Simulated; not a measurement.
# Sn2As3: a trial structure relaxed, part 3 of 3

Where does Sn2As3 go from the start given, tetradymite type (R-3m, No. 166)?

DFT PBE, scalar-relativistic, plane waves, PAW.

### Step 4. The relaxation

Contents of input.yaml:

```yaml
crystal:
  lattice:
    - [2.0169353416, 1.1644781624, 8.6741034816]
    - [-2.0169353416, 1.1644781624, 8.6741034816]
    - [0.0, -2.3289563248, 8.6741034816]
  atoms:
    - { symbol: Sn, position: [0.3978171704, 0.3978171704, 0.3978171704] }
    - { symbol: Sn, position: [0.6021828296, 0.6021828296, 0.6021828296] }
    - { symbol: As, position: [0.0, 0.0, 0.0] }
    - { symbol: As, position: [0.191979538, 0.191979538, 0.191979538] }
    - { symbol: As, position: [0.808020462, 0.808020462, 0.808020462] }
basis:
  ecutwfc: 420
kpoints:
  mp_grid: { grid: [12, 12, 12] }
hamiltonian:
  xc: pbe
scf:
  occupations: { method: gaussian, width: 0.1 }
output:
  forces: true
  stress: true
  eigenvalues: true
relax:
  adjacent_minimum: "off"
  f_tol: 0.01
  max_steps: 80
  cell: { stress_tol: 0.05 }
```

Run with:

```
> dft run input.yaml --threads 1 --pin off --max-ram 2560MiB --backend cpu --events-out ev --progress --plain --runs-dir out
```

The program printed:

```text
Warning: RAYON_NUM_THREADS=1 ignored (pool sized by the plan → 1); use --threads N
basis.fft_grid_basis auto: the FFT boxes are laid along the combinations [[1, 0, -1], [0, 1, -1], [0, 0, 1]] of the cell's own vectors, 4.034, 4.034 and 8.981 Å long. The dense box has 27×27×64 points. Along the cell's own vectors, as sized, it would have 64×64×64, 5.62 times as many. Of the 12 symmetry operations that the crystal satisfies within crystal.symmetry.tolerance (time reversal apart; of a slab, those that keep its plane) the dense box along the cell's own vectors carries 12, and the one as laid loses 8 of those. basis.fft_grid_basis: typed keeps the cell's own vectors: state it where this run's energies or levels are differenced outside the engine with another run's, or held beside a run that keeps those vectors.
Engine: dft, x86_64-unknown-linux-gnu
Pseudopotentials: kind: paw
Pseudopotential: Sn, paw, valence charge 14, recommended cutoff 420 eV (normal), Sn.paw
Pseudopotential: As, paw, valence charge 15, recommended cutoff 420 eV (normal), As.paw
Functional definition: PBE
  parameter kappa = 0.804
  parameter beta = 0.06672455060314922
  exchange = pbe_x(kappa = kappa, mu = beta*pi^2/3)
  correlation = pbe_c(beta = beta)
Crystal: 5 atoms, lattice volume = 122.236 Å³
Basis set: ecut = 420 eV, 2375 PW (Γ), FFT grids on a1−a3, a2−a3, a3, exchange–correlation on 54×54×128 points (8 copies of the dense FFT grid, shifted against one another)
Bands: 44, of which v1, the nominal top of the filled ones, is band 37 counted from 1 (36 counted from 0)
Symmetry: 12 space group operations
Space group: R-3m (ITA 166), of the structure as read, at distance tolerance 5.0e-5 Å
k-points: 189 of 1728
Non-local potential: Sn, projectors of the file, l = 0: 2, l = 1: 2, l = 2: 2, l = 3: 2
Non-local potential: As, projectors of the file, l = 0: 2, l = 1: 2, l = 2: 3, l = 3: 1
PAW form: soft (Blöchl's): semilocal exchange-correlation on the pseudo side does not see the compensation charge
PAW one-centre angular grid: Sn, 590 points (default); XC on 64 Gauss nodes
PAW one-centre angular grid: As, 590 points (default); XC on 64 Gauss nodes
Initial density: superposition of atomic densities (neutral atoms: chi_scale 0, normalization atom), corrected by the library's trained network
Initial wavefunctions: pseudopotential atomic-orbital guess
Functional: x = pbe(κ = 0.804, μ = 0.2195149727645171), c = pbe(β = 0.06672455060314922)
SCF iter   1: F=—  HF=-26616.725272 eV  |F-HF|=—  |Δ(HF+E_count)|=         —  Δρ=1.89e-3  dr2=1.33e-2  ethr=1.77e-3  ⟨swp⟩=7.0  Hψ=32120  notcnv=0  defer=5
preconditioner: auto → Kerker (q_TF=auto, 2.504 Å⁻¹)  [metal: Δε(μ)=0.003 eV  Ē_g=15.903 eV  σ=0.100 eV  W_gap=0.02  n_scr=36 (ndim 8)  ℏωp=22.0 eV  f_vac=0.001  D(μ)=2.54/eV (n_scr^D=16)]
SCF iter   2: F=—  HF=-26616.721877 eV  |F-HF|=—  |Δ(HF+E_count)|=   3.39e-3  Δρ=1.13e-3  dr2=5.40e-3  ethr=1.82e-5  ⟨swp⟩=1.6  Hψ=10060  notcnv=0  defer=6
SCF iter   3: F=—  HF=-26616.721138 eV  |F-HF|=—  |Δ(HF+E_count)|=   7.40e-4  Δρ=4.16e-4  dr2=4.28e-4  ethr=7.40e-6  ⟨swp⟩=2.1  Hψ=10398  notcnv=0  defer=6
SCF iter   4: F=—  HF=-26616.720997 eV  |F-HF|=—  |Δ(HF+E_count)|=   1.40e-4  Δρ=1.99e-4  dr2=1.12e-4  ethr=5.86e-7  ⟨swp⟩=2.0  Hψ=14850  notcnv=0  defer=6
SCF iter   5: F=—  HF=-26616.720994 eV  |F-HF|=—  |Δ(HF+E_count)|=   3.22e-6  Δρ=7.34e-5  dr2=1.59e-5  ethr=1.53e-7  ⟨swp⟩=3.0  Hψ=12120  notcnv=0  defer=6
SCF iter   6: F=—  HF=-26616.720982 eV  |F-HF|=—  |Δ(HF+E_count)|=   1.20e-5  Δρ=3.56e-5  dr2=4.30e-6  ethr=2.18e-8  ⟨swp⟩=2.0  Hψ=14835  notcnv=0  defer=6
SCF iter   7: F=—  HF=-26616.720981 eV  |F-HF|=—  |Δ(HF+E_count)|=   5.70e-7  Δρ=1.42e-5  dr2=6.41e-7  ethr=5.89e-9  ⟨swp⟩=2.0  Hψ=14849  notcnv=0  defer=6
SCF iter   8: F=—  HF=-26616.720981 eV  |F-HF|=—  |Δ(HF+E_count)|=   1.15e-8  Δρ=5.64e-6  dr2=1.26e-7  ethr=8.78e-10  ⟨swp⟩=2.0  Hψ=12966  notcnv=0  defer=6
SCF iter   9: F=-26616.720981 eV  HF=-26616.720981 eV  |F-HF|=5.02e-10  |Δ(HF+E_count)|=   5.36e-8  Δρ=2.84e-6  dr2=1.49e-8  ethr=1.37e-10  ⟨swp⟩=9.1  Hψ=35018  notcnv=0
SCF 1 converged in 9 iterations: F = -26616.720981 eV  dr2 = 1.49e-8
relax step   1: F+E_penalty+E_count = -26616.72098132 eV  Δ(F+E_penalty+E_count) = +0.000e0 eV  max|allowed force component| = 1.262e-1 eV/Å  Δτ_max = 0.0000 Å  P = -0.134 GPa  Ω = 122.236 Å³  (9 SCF iters, dr2 threshold 1.00e-7 eV, accepted)
Crystal: 5 atoms, lattice volume = 121.327 Å³
Basis set: ecut = 420 eV, 2363 PW (Γ), FFT grids on a1−a3, a2−a3, a3, exchange–correlation on 54×54×128 points (8 copies of the dense FFT grid, shifted against one another)
Initial density: handed on by an earlier stage of this run
Initial wavefunctions: those handed on with the density
iter 1 solved again at ethr=1.93e-6 eV; its pass at ethr=3.10e-3 eV (dr2=1.41e-3 eV) is discarded
SCF iter   1: F=—  HF=-26616.726403 eV  |F-HF|=—  |Δ(HF+E_count)|=         —  Δρ=1.06e-3  dr2=1.36e-3  ethr=1.93e-6  ⟨swp⟩=2.9  Hψ=38985  notcnv=0
preconditioner: auto → Kerker (q_TF=auto, 2.507 Å⁻¹)  [metal: Δε(μ)=0.009 eV  Ē_g=15.908 eV  σ=0.100 eV  W_gap=0.05  n_scr=36 (ndim 8)  ℏωp=22.1 eV  f_vac=0.000  D(μ)=2.55/eV (n_scr^D=16)]
SCF iter   2: F=—  HF=-26616.726285 eV  |F-HF|=—  |Δ(HF+E_count)|=   1.18e-4  Δρ=6.00e-4  dr2=4.16e-4  ethr=1.86e-6  ⟨swp⟩=1.0  Hψ=8316  notcnv=0
SCF iter   3: F=—  HF=-26616.726269 eV  |F-HF|=—  |Δ(HF+E_count)|=   1.60e-5  Δρ=1.07e-4  dr2=1.96e-5  ethr=5.69e-7  ⟨swp⟩=2.6  Hψ=13365  notcnv=0
SCF iter   4: F=—  HF=-26616.726267 eV  |F-HF|=—  |Δ(HF+E_count)|=   1.86e-6  Δρ=4.17e-5  dr2=1.77e-6  ethr=2.68e-8  ⟨swp⟩=2.0  Hψ=13326  notcnv=0
SCF iter   5: F=-26616.726268 eV  HF=-26616.726268 eV  |F-HF|=1.10e-9  |Δ(HF+E_count)|=   3.01e-7  Δρ=1.44e-5  dr2=2.71e-7  ethr=6.85e-10  ⟨swp⟩=6.7  Hψ=34675  notcnv=0
SCF 2 converged in 5 iterations: F = -26616.726268 eV  dr2 = 2.71e-7
relax step   2: F+E_penalty+E_count = -26616.72626778 eV  Δ(F+E_penalty+E_count) = -5.286e-3 eV  max|allowed force component| = 4.954e-2 eV/Å  Δτ_max = 0.0238 Å  P = -0.043 GPa  Ω = 121.327 Å³  energy of the carried Pulay correction = +1.713e-4 eV  (5 SCF iters, dr2 threshold 5.00e-7 eV, accepted)
Crystal: 5 atoms, lattice volume = 121.286 Å³
iter 1 solved again at ethr=1.52e-6 eV; its pass at ethr=3.10e-3 eV (dr2=1.11e-3 eV) is discarded
SCF iter   1: F=—  HF=-26616.725534 eV  |F-HF|=—  |Δ(HF+E_count)|=         —  Δρ=7.35e-4  dr2=1.17e-3  ethr=1.52e-6  ⟨swp⟩=2.0  Hψ=35280  notcnv=0
preconditioner: auto → Kerker (q_TF=auto, 2.507 Å⁻¹)  [metal: Δε(μ)=0.008 eV  Ē_g=15.913 eV  σ=0.100 eV  W_gap=0.04  n_scr=36 (ndim 8)  ℏωp=22.1 eV  f_vac=0.000  D(μ)=2.56/eV (n_scr^D=16)]
SCF iter   2: F=—  HF=-26616.725430 eV  |F-HF|=—  |Δ(HF+E_count)|=   1.04e-4  Δρ=4.37e-4  dr2=6.02e-4  ethr=1.52e-6  ⟨swp⟩=1.0  Hψ=8316  notcnv=0
SCF iter   3: F=—  HF=-26616.725356 eV  |F-HF|=—  |Δ(HF+E_count)|=   7.45e-5  Δρ=9.43e-5  dr2=6.52e-5  ethr=8.25e-7  ⟨swp⟩=2.0  Hψ=9869  notcnv=0
SCF iter   4: F=—  HF=-26616.725343 eV  |F-HF|=—  |Δ(HF+E_count)|=   1.29e-5  Δρ=5.03e-5  dr2=1.41e-5  ethr=8.93e-8  ⟨swp⟩=2.2  Hψ=14288  notcnv=0
SCF iter   5: F=—  HF=-26616.725340 eV  |F-HF|=—  |Δ(HF+E_count)|=   2.99e-6  Δρ=2.30e-5  dr2=1.39e-6  ethr=1.93e-8  ⟨swp⟩=2.0  Hψ=15126  notcnv=0
SCF iter   6: F=—  HF=-26616.725340 eV  |F-HF|=—  |Δ(HF+E_count)|=   2.21e-7  Δρ=1.04e-5  dr2=1.74e-7  ethr=1.90e-9  ⟨swp⟩=2.0  Hψ=14580  notcnv=0
SCF iter   7: F=-26616.725340 eV  HF=-26616.725340 eV  |F-HF|=4.17e-9  |Δ(HF+E_count)|=   5.87e-8  Δρ=2.70e-6  dr2=1.33e-8  ethr=2.10e-10  ⟨swp⟩=4.7  Hψ=25577  notcnv=0
SCF 3 converged in 7 iterations: F = -26616.725340 eV  dr2 = 1.33e-8
relax step   3: F+E_penalty+E_count = -26616.72534031 eV  Δ(F+E_penalty+E_count) = +9.275e-4 eV  max|allowed force component| = 8.614e-2 eV/Å  Δτ_max = 0.0209 Å  P = -0.138 GPa  Ω = 121.286 Å³  energy of the carried Pulay correction = +1.790e-4 eV  (7 SCF iters, dr2 threshold 1.53e-7 eV, rejected (line search))
[... 14 lines left out ...]
relax step   4: F+E_penalty+E_count = -26616.72712282 eV  Δ(F+E_penalty+E_count) = -8.550e-4 eV  max|allowed force component| = 4.221e-3 eV/Å  Δτ_max = 0.0082 Å  P = -0.010 GPa  Ω = 121.147 Å³  energy of the carried Pulay correction = +2.052e-4 eV  (10 SCF iters, accepted)
[... 11 lines left out ...]
relax step   5: F+E_penalty+E_count = -26616.72739612 eV  Δ(F+E_penalty+E_count) = -2.733e-4 eV  max|allowed force component| = 2.173e-3 eV/Å  Δτ_max = 0.0027 Å  P = -0.023 GPa  Ω = 121.110 Å³  energy of the carried Pulay correction = +2.124e-4 eV  (6 SCF iters, dr2 threshold 2.76e-8 eV, accepted)
[... 11 lines left out ...]
relax step   6: F+E_penalty+E_count = -26616.72753192 eV  Δ(F+E_penalty+E_count) = -1.358e-4 eV  max|allowed force component| = 8.506e-4 eV/Å  Δτ_max = 0.0024 Å  P = +0.009 GPa  Ω = 120.979 Å³  energy of the carried Pulay correction = +2.372e-4 eV  (7 SCF iters, dr2 threshold 1.41e-8 eV, accepted)
Basis set: ecut = 420 eV, 2351 PW (Γ), FFT grids on a1−a3, a2−a3, a3, exchange–correlation on 54×54×120 points (8 copies of the dense FFT grid, shifted against one another)
Initial wavefunctions: pseudopotential atomic-orbital guess (no wavefunctions were taken with the density)
iter 1 solved again at ethr=1.62e-7 eV; its pass at ethr=3.10e-3 eV (dr2=1.18e-4 eV) is discarded
SCF iter   1: F=—  HF=-26616.727295 eV  |F-HF|=—  |Δ(HF+E_count)|=         —  Δρ=9.21e-6  dr2=2.16e-8  ethr=1.62e-7  ⟨swp⟩=3.0  Hψ=50626  notcnv=0
eigensolver tolerance schedule: the retry pair's looser diagonalisation over-reported the residual by 5478.93 of it (diagonalisation noise at 0.40 of the residual, at the tolerance the schedule requests for it); recorded, not acted on — ethr = c·dr2/N_el stays at c = 1.0e-1
preconditioner: auto → Kerker (q_TF=auto, 2.508 Å⁻¹)  [metal: Δε(μ)=0.009 eV  Ē_g=15.927 eV  σ=0.100 eV  W_gap=0.05  n_scr=36 (ndim 8)  ℏωp=22.1 eV  f_vac=0.000  D(μ)=2.68/eV (n_scr^D=16)]
SCF iter   2: F=—  HF=-26616.727296 eV  |F-HF|=—  |Δ(HF+E_count)|=   9.49e-7  Δρ=5.49e-6  dr2=1.04e-8  ethr=2.96e-11  ⟨swp⟩=3.2  Hψ=17004  notcnv=0
SCF iter   3: F=—  HF=-26616.727296 eV  |F-HF|=—  |Δ(HF+E_count)|=   1.23e-8  Δρ=2.20e-6  dr2=3.11e-9  ethr=1.42e-11  ⟨swp⟩=2.1  Hψ=12276  notcnv=0
SCF iter   4: F=—  HF=-26616.727296 eV  |F-HF|=—  |Δ(HF+E_count)|=   1.65e-9  Δρ=4.47e-7  dr2=5.24e-10  ethr=4.26e-12  ⟨swp⟩=2.0  Hψ=10492  notcnv=0
SCF iter   5: F=—  HF=-26616.727296 eV  |F-HF|=—  |Δ(HF+E_count)|=  2.18e-11  Δρ=1.81e-7  dr2=1.92e-10  ethr=1.00e-12  ⟨swp⟩=2.4  Hψ=15250  notcnv=0
SCF iter   6: F=-26616.727296 eV  HF=-26616.727296 eV  |F-HF|=3.64e-11  |Δ(HF+E_count)|=  1.46e-11  Δρ=9.52e-8  dr2=4.33e-11  ethr=1.00e-12  ⟨swp⟩=3.4  Hψ=29834  notcnv=0
SCF 7 converged in 6 iterations: F = -26616.727296 eV  dr2 = 4.33e-11
relax step   7: F+E_penalty+E_count = -26616.72729629 eV  Δ(F+E_penalty+E_count) = +2.356e-4 eV  max|allowed force component| = 8.118e-4 eV/Å  Δτ_max = 0.0000 Å  P = +0.009 GPa  Ω = 120.979 Å³  stress off target by 1.35e-2 GPa  SCF on the basis re-selected at this cell (its energy is not comparable with the rows above)  (6 SCF iters)
basis re-selected at this cell: Δ(F+E_penalty+E_count) = +2.356e-4 eV, ΔP = -0.000 GPa vs the last step (what re-selecting the basis moved, of the pressure what is left beyond the Pulay correction that the steps carried, after the strain that the cell walked since its last selection, with what the two solves' SCF thresholds leave and, on support functions, any second-order correction that the steps lacked; it is no measure of the basis error at this ecutwfc). The dense FFT grid was sized anew with the basis: this SCF ran on 27×27×60 points, the steps before it on 27×27×64, so part of this shift can come from that change (see relax.cell in the input reference). This SCF's stress stands 1.35e-2 GPa from its target on what of the cell is left free (relax.cell.stress_tol is 5.00e-2 GPa) and its largest allowed force component is 8.12e-4 eV/Å (relax.f_tol is 1.00e-2 eV/Å): within both
SCF converged after 6 iterations
Free energy (F): -26616.727296 eV
Harris-Foulkes:  -26616.727296 eV  (|F-HF|=3.64e-11)
Internal energy: -26616.713918 eV  (E = F + TS)
E sigma→0 (E₀):  -26616.720607 eV
Entropy (-TS):   -0.013378 eV (-2.676 meV/atom)
Fermi energy:    10.420261 eV
--- Per-component energies (eV) ---
  E_band       = -877.615196
  E_kinetic    = 678.507966
  E_local      = -6837.000690  (includes V_loc(G=0)·N_el)
  E_nonlocal   = -2077.279188
  E_hartree    = 3898.319109
  E_xc         = -1002.544448
  E_vxc        = -429.236688  (∫ρ·V_xc dr)
  E_paw        = -13774.964855  (= ΣΔE_a)
  E_vpaw       = -9.244753  (= ΣTr[D̂ρ^β])
  E_aug_tail   = 0.000025  (compensation charges beyond the density's cutoff)
  E_ewald      = -7501.751837
  E_smearing   = -0.013378  (= −TS)
  E_closure    = 0.000000  (closes the sum)
  Σ components = -26616.727296   (vs F -26616.727296, Δ=0.00e0)
--- Forces (eV/Å), atoms counted from 1 ---
  atom   1  Sn     0.00000000     0.00000000     0.00040639
  atom   2  Sn     0.00000000    -0.00000000    -0.00040639
  atom   3  As     0.00000000     0.00000000    -0.00000000
  atom   4  As    -0.00000000    -0.00000000     0.00081184
  atom   5  As     0.00000000     0.00000000    -0.00081184
  max |Σ_I F_I| component: 2.89e-19 eV/Å
--- Stress (GPa, compression-positive) ---
        0.013517       0.000000       0.000000
        0.000000       0.013517      -0.000000
        0.000000       0.000000       0.000316
  P = ⅓ Tr σ = 0.0091 GPa (0.091 kbar)
--- Band table (eV; the first three rows and the last of 189) ---
  k-point 0: bands = ["-25.7006", "-25.7006", "-25.6785", "-25.6785", "-25.6627", "-25.6471", "-25.6471", "-25.6407", "-25.6264", "-25.6264", "-25.1872", "-25.1865", "-25.1865", "-25.1696", "-25.1696", "-11.1892", "-11.1892", "-11.1822", "-11.1822", "-11.1637", "-11.1637", "-11.1637", "-11.1605", "-11.1546", "-11.1546", "-3.2035", "-1.7935", "0.1709", "4.0421", "5.0122", "8.4972", "8.4972", "9.3176", "9.5255", "9.5255", "10.4116", "10.9626", "10.9626", "12.1724", "12.4070", "12.4070", "12.6152", "15.3067", "15.3067"]
  k-point 1: bands = ["-25.7005", "-25.6996", "-25.6783", "-25.6779", "-25.6626", "-25.6476", "-25.6471", "-25.6412", "-25.6273", "-25.6265", "-25.1871", "-25.1865", "-25.1865", "-25.1696", "-25.1695", "-11.1903", "-11.1877", "-11.1828", "-11.1807", "-11.1652", "-11.1639", "-11.1630", "-11.1590", "-11.1553", "-11.1544", "-3.1313", "-1.7290", "0.2284", "3.9515", "5.0040", "7.8675", "8.3058", "8.8390", "9.4607", "9.8053", "10.2216", "10.8719", "11.1918", "11.3989", "12.8486", "12.9490", "13.7598", "14.6479", "15.0008"]
  k-point 2: bands = ["-25.7005", "-25.6969", "-25.6776", "-25.6760", "-25.6622", "-25.6489", "-25.6472", "-25.6426", "-25.6296", "-25.6267", "-25.1870", "-25.1866", "-25.1865", "-25.1696", "-25.1693", "-11.1935", "-11.1848", "-11.1839", "-11.1769", "-11.1681", "-11.1638", "-11.1617", "-11.1569", "-11.1549", "-11.1537", "-2.9170", "-1.5405", "0.3833", "3.6559", "4.9214", "7.2026", "7.9248", "7.9813", "8.7490", "9.1200", "10.3010", "10.9633", "10.9887", "12.2414", "13.4105", "13.6958", "13.8129", "14.4212", "14.5270"]
  k-point 188: bands = ["-25.7006", "-25.7006", "-25.6785", "-25.6785", "-25.6627", "-25.6471", "-25.6471", "-25.6407", "-25.6264", "-25.6264", "-25.1872", "-25.1865", "-25.1865", "-25.1696", "-25.1696", "-11.1892", "-11.1892", "-11.1821", "-11.1821", "-11.1639", "-11.1639", "-11.1628", "-11.1615", "-11.1544", "-11.1544", "-3.1057", "-2.1158", "0.9906", "2.4899", "6.4489", "8.5024", "8.5024", "8.8099", "9.5702", "9.5702", "10.3239", "10.6806", "10.6806", "11.9157", "13.3644", "13.3644", "13.4878", "14.1075", "14.1075"]
--- Relaxed structure (6 steps of the walk, 5 accepted, 1 SCFs on fresh bases) ---
  F+E_penalty+E_count = -26616.72729629 eV   max|allowed force component| = 8.118e-4 eV/Å   (the final SCF, on the basis selected at the relaxed cell)
  cell:  # Å, volume = 120.9786 Å³
    - [2.0145559935265847, 1.1631044451601464, 8.605169351014556]
    - [-2.0145559935265847, 1.1631044451601464, 8.605169351014556]
    - [-2.6805976025587424e-34, -2.326208890320293, 8.605169351014556]
  atoms:
    - { symbol: Sn, position: [0.39881972729819765, 0.39881972729819765, 0.39881972729819765] }
    - { symbol: Sn, position: [0.6011802727018023, 0.6011802727018023, 0.6011802727018023] }
    - { symbol: As, position: [-3.999775837714186e-20, -3.999775837714186e-20, -3.999775837714178e-20] }
    - { symbol: As, position: [0.19314542785900166, 0.19314542785900166, 0.19314542785900166] }
    - { symbol: As, position: [0.8068545721409982, 0.8068545721409982, 0.8068545721409982] }
```

It took 15 min on 1 thread of an x86-64 CPU, shared host; peak memory 0.93 GiB.

Relaxation path:

```csv
step,energy from step 1 (eV/cell),largest force component (eV/Å),pressure (GPa),volume (Å³)
1,0.0000,0.1262,-0.13,122.24
2,-0.0053,0.0495,-0.04,121.33
3,-0.0044,0.0861,-0.14,121.29
4,-0.0061,0.0042,-0.01,121.15
5,-0.0064,0.0022,-0.02,121.11
6,-0.0066,0.0009,0.01,120.98
7,-0.0063,0.0008,0.01,120.98
```

Step 1 is the start. Step 7 repeats the geometry before it on a plane-wave basis chosen anew for that cell, so its energy need not be comparable with the rows above. Step 3 was tried and not accepted.

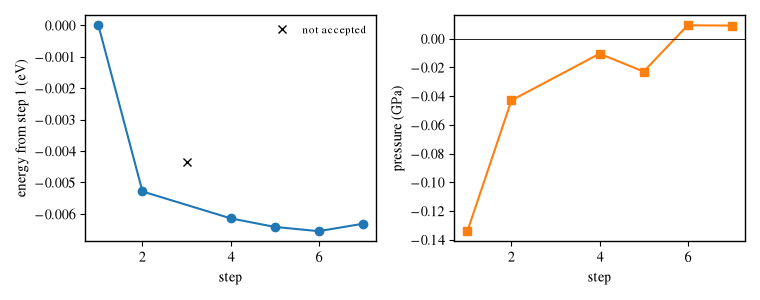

Energy and pressure along the relaxation.

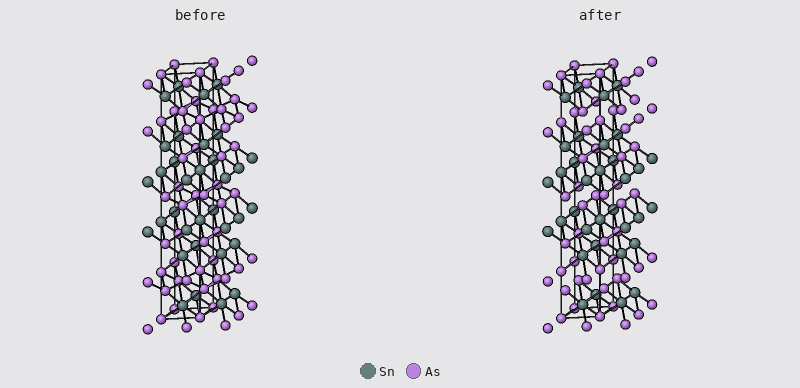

Before and after, at one scale.

Lengths and angles in the start's conventional setting:

|  | before | after | change |
| --- | --- | --- | --- |
| a (Å) | 4.034 | 4.029 | -0.1 % |
| b (Å) | 4.034 | 4.029 | -0.1 % |
| c (Å) | 26.022 | 25.816 | -0.8 % |
| volume (Å³/atom) | 24.45 | 24.20 | -1.0 % |
| shortest distance (Å) | 2.676 | 2.698 | +0.8 % |
| space group (0.01 Å) | R-3m | R-3m | same |

Forces and stress were held to the start's 12 operations: a distortion of lower symmetry was not tested.

### Step 5. Results

The summary covers parts 1 to 3. Changes of volume or cell count from the first structure of part 1.

Formation energies count from the elements, computed with the same settings in runs not shown here.

| quantity | value |
| --- | --- |
| cell (conventional) | a = 4.029 Å, b = 4.029 Å, c = 25.816 Å, α = 90.00°, β = 90.00°, γ = 120.00° |
| space group | R-3m (No. 166) |
| volume | 24.20 Å³/atom |
| gap on the mesh | none (metal) |
| formation energy from the elements | +0.022 eV/atom |

The space group stayed R-3m, and from the first guess the volume went from 23.09 to 24.20 Å³/atom. The formation energy of +0.02 eV/atom is positive, so the elements lie lower than this structure; another structure of the compound can lie lower.
